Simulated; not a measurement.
**Be3Cr: one candidate structure**

Aim: relax Be3Cr from this start, Cu3Pd type (P4/mmm, No. 123), and see where it ends.

Method: DFT PBE, scalar-relativistic, plane waves, PAW.

## (1) The starting structure

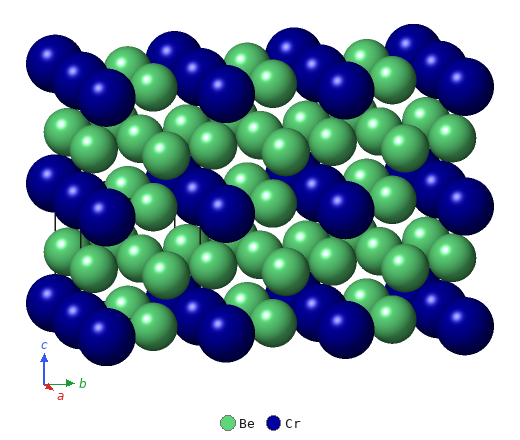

The starting structure, seen slightly off an axis (beryllium green, chromium blue). 2×3×2 cells are drawn. Atoms on the faces are drawn again on the opposite ones.

As a file:

```cif
data_structure
_symmetry_space_group_name_H-M 'P4/mmm'
_symmetry_Int_Tables_number 123
_cell_length_a 3.2171
_cell_length_b 3.2171
_cell_length_c 3.1841
_cell_angle_alpha 90.000
_cell_angle_beta 90.000
_cell_angle_gamma 90.000
_cell_volume 32.96
loop_
_atom_site_label
_atom_site_type_symbol
_atom_site_symmetry_multiplicity
_atom_site_Wyckoff_symbol
_atom_site_fract_x
_atom_site_fract_y
_atom_site_fract_z
_atom_site_occupancy
Be1 Be 2 e 0.00000 0.50000 0.50000 1
Be2 Be 1 c 0.50000 0.50000 0.00000 1
Cr1 Cr 1 a 0.00000 0.00000 0.00000 1
```

## (2) Quick check of gap, pressure and forces

input.yaml

```yaml
crystal:
  lattice:
    - [3.2171389422, 0.0, 0.0]
    - [0.0, 3.2171389422, 0.0]
    - [0.0, 0.0, 3.1840712441]
  atoms:
    - { symbol: Be, position: [0.0, 0.5, 0.5] }
    - { symbol: Be, position: [0.5, 0.0, 0.5] }
    - { symbol: Be, position: [0.5, 0.5, 0.0] }
    - { symbol: Cr, position: [0.0, 0.0, 0.0], spin: 3.0 }
basis:
  ecutwfc: 420
kpoints:
  mp_grid: { grid: [6, 6, 6] }
hamiltonian:
  xc: pbe
scf:
  occupations: { method: gaussian, width: 0.1 }
  lower_state_search: "off"
output:
  forces: true
  stress: true
  eigenvalues: true
  populations: true
magnetization:
  spin_polarized: true
```

On the command line:

```sh
> dft run input.yaml --threads 1 --pin off --max-ram 2560MiB --backend cpu --events-out ev --progress --plain --runs-dir out
```

The log of the run, shortened:

```text
[...]
SCF converged after 17 iterations
Magnetization: 0.0000 μB (10.0000 up, 10.0000 down)
Absolute magnetization: 0.0000 μB (∫|ρ↑−ρ↓|, with the PAW one-centre terms)
Spin contamination: 0.0000 ħ² per cell (⟨S²⟩ above its minimum at these occupations)
Per-site moments (μB) at R_I (Å): [(-2.2572064013159541e-7, 0.9335699020541248), (-2.2572064038459833e-7, 0.9335699020541248), (-2.547410017481242e-7, 0.9335699020541248), (6.013735888525736e-6, 0.9335699020541248)]
Free energy (F): -3656.468137 eV
[...]
E sigma→0 (E₀):  -3656.464119 eV
Entropy (-TS):   -0.008035 eV (-2.009 meV/atom)
Fermi energy:    11.922833 eV
[...]
--- Forces (eV/Å), atoms counted from 1 ---
[...]
  atom   4  Cr    -0.00000000    -0.00000000     0.00000000
[...]
--- Stress (GPa, compression-positive) ---
       10.666815       0.000000       0.000000
        0.000000      10.666815       0.000000
        0.000000       0.000000      12.464592
  P = ⅓ Tr σ = 11.2661 GPa (112.661 kbar)
--- Band table (eV; the first three rows and the last of 80) ---
  k-point 0 ↑: bands = ["-59.1488", "-30.5256", "-30.5256", "-30.5152", "2.1112", "9.8357", "9.8680", "11.7110", "11.7110", "11.9309", "12.3007", "12.3281", "12.3281", "19.1162", "21.6443", "21.6443"]
[...]
--- Löwdin populations: 4 sites ---
  site symbol       q [e]    m [muB]
     0     Be      1.0467    -0.0000
     1     Be      1.0467    -0.0000
     2     Be      1.0473    -0.0000
     3     Cr     15.2159     0.0000
  spilling = 0.082171 (of n_electrons = 20.000000)
```

Run time: 2.9 s. Hardware: 1 thread of Intel Xeon 6975P-C (Granite Rapids), shared host; peak memory 0.36 GiB.

Site by site:

```tsv
atom	Löwdin electrons
Be1	1.05
Be2	1.05
Be3	1.05
Cr4	15.22
```

The Löwdin counts miss 1.64 of the 20 electrons, which the atomic orbitals do not span, so they are no charges.

From the probe: pressure 11.3 GPa, largest force 0.00 eV/Å, gap on this mesh none (metal). Stress or forces are large, so a loose relaxation on a coarse mesh comes first.

[end of part 1 of 3]
